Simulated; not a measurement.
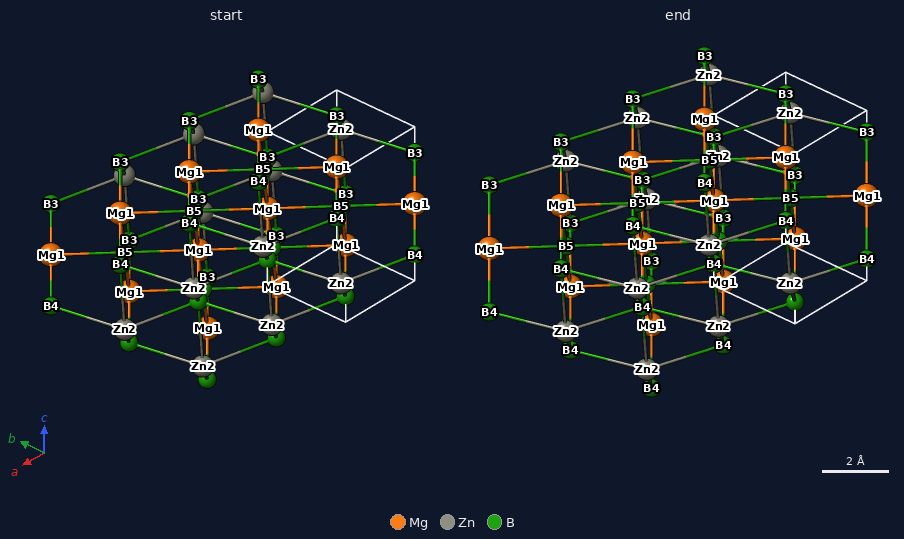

The structure of solid MgZnB₃ (a generated structure, set up in P4/mmm) (coarse preliminary run) before (left) and after (right) a relaxation, at one scale.

Style: ball-and-stick. Shown: the cell of the calculation, repeated 3 × 2 × 1 with one cell outlined, from a free direction.

These are results of an electronic-structure code, DFT PBE, scalar-relativistic, plane waves, PAW, not measurements. Settings: plane-wave cutoff 420 eV; k-point mesh 6 × 6 × 4; occupations gaussian; smearing width 0.1 eV; no spin polarisation; cell and atoms relaxed; force threshold 0.04 eV/Å; at most 70 steps.

Q: Summarise the run.

A: Over 5 accepted moves (6 points after the start) the energy falls by 2.364 eV per cell of the calculation. Largest force component: 7.9 eV/Å at the start, 0.022 eV/Å at the end. Pressure: 20.17 GPa at the start and 0.29 GPa at the end. At 1 point the geometry stayed and the basis and grid were re-selected for the new cell (energy shift of 15.8 meV per cell of the calculation at most each time). The largest moves relative to the cell, 0.24 Å, are those of B3 and B4. B4 goes along −c. Zn and Mg stay in place. The volume changes by +19.1 %, with a = b 3.193 → 3.313 Å (+3.8 %), c 5.558 → 6.150 Å (+10.6 %). Some distances before and after: Mg1–B3 1.847 → 2.288 Å, B3–B4 1.864 → 1.574 Å, Mg1–B5 2.258 → 2.343 Å, Zn2–B3 2.443 → 2.471 Å. Among the angles between lasting bonds that change: Zn2–B3–Zn2 135.1° → 142.9°, Mg1–B3–Zn2 112.4° → 108.6°, Zn2–B3–B4 67.6° → 71.4°. The space group stays P4/mmm (No. 123).

Cost: the PBE cell relaxation behind this (5 atoms in its input) needed 15 s of wall time on one thread of Arm Neoverse V2, with a peak memory of 0.35 GiB. Command: `dft run input.yaml --threads 1 --pin off --max-ram 2560MiB --backend cpu --events-out ev --progress --plain --runs-dir out`. The host was shared, and the program was a development build.
